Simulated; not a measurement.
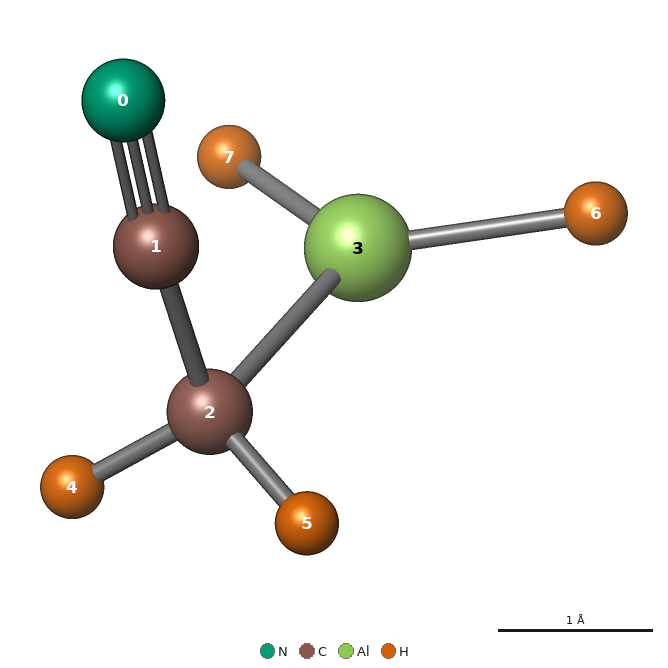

Starting geometry of the run. Atoms are numbered from 0, in the order of the input.

Input file:

```yaml
crystal:
  periodic: [false, false, false]
  atoms:
    - {symbol: N, position_ang: [-0.896330, 1.149898, 1.891674]}
    - {symbol: C, position_ang: [-0.113365, 0.891797, 1.082705]}
    - {symbol: C, position_ang: [0.744383, 0.447738, 0.015769]}
    - {symbol: Al, position_ang: [-0.454950, -0.945397, -0.748024]}
    - {symbol: H, position_ang: [1.677889, 0.047588, 0.414747]}
    - {symbol: H, position_ang: [0.955072, 1.266817, -0.673767]}
    - {symbol: H, position_ang: [-1.475597, -0.505099, -1.869453]}
    - {symbol: H, position_ang: [-0.345002, -2.410441, -0.169451]}
basis:
  gaussian: {orbitals: "6-31G*"}
hamiltonian: {xc: {name: r2SCAN}, dispersion: d3bj}
md: {timestep: 1 fs, n_steps: 20, ensemble: nvt_nose_hoover, temperature: 1000, initial_velocities: maxwell_boltzmann, seed: 688}
```

It was started with:

```sh
dft run in.yaml --threads 2 --pin off --events-out ev --progress --plain --max-ram 4352MiB
```

Result (its end):

```
mean field -10221.25102622 eV, -375.6240470007 hartree, gradient 1.5e-5 eV, S^2 0.000000; 1 other end points of the search recorded, 0 dependent functions left out
the calculation of the forces begins
reference -10221.25103862 eV, -375.6240474563 hartree; 18, 18 occupied and 54, 54 virtual orbitals, 886 factors
md step    20: t =    20.00 fs  T =   487.2 K  F+E_penalty+E_count = -10221.29120744 eV  E_kin = 0.377868 eV  conserved = -10220.91933387 eV  (28 SCF iters, 3 dispersion substeps)
Total energy: -10221.29121984 eV, -375.6255240890 hartree
Atom 0 at    -0.972297     1.097159     1.790248 Å, force    -0.195952     0.226618     0.718047 eV/Å
Atom 1 at    -0.013358     0.891274     1.154800 Å, force     0.542603    -0.773577    -1.028947 eV/Å
Atom 2 at     0.797771     0.479243     0.027082 Å, force    -0.252180    -1.745294    -0.107376 eV/Å
Atom 3 at    -0.485960    -0.930637    -0.728081 Å, force     0.437381     0.857616     0.616286 eV/Å
Atom 4 at     1.801767     0.037841     0.042123 Å, force    -0.117326    -0.228170     1.390687 eV/Å
Atom 5 at     0.977561     1.263356    -0.628183 Å, force    -0.207186     2.097019    -1.434808 eV/Å
Atom 6 at    -1.628042    -0.608954    -1.726869 Å, force    -0.301068     0.224053    -0.378012 eV/Å
Atom 7 at    -0.281041    -2.324773    -0.103280 Å, force     0.093729    -0.658264     0.224122 eV/Å
Dipole moment:     0.537375    -0.215668    -0.656561 e Å
```

The calculation finished and met its thresholds.

The calculation behind this (8 atoms in its input) needed 35 s (wall time) on 2 threads of Arm Neoverse V2. The host was shared, and the program was a development build.
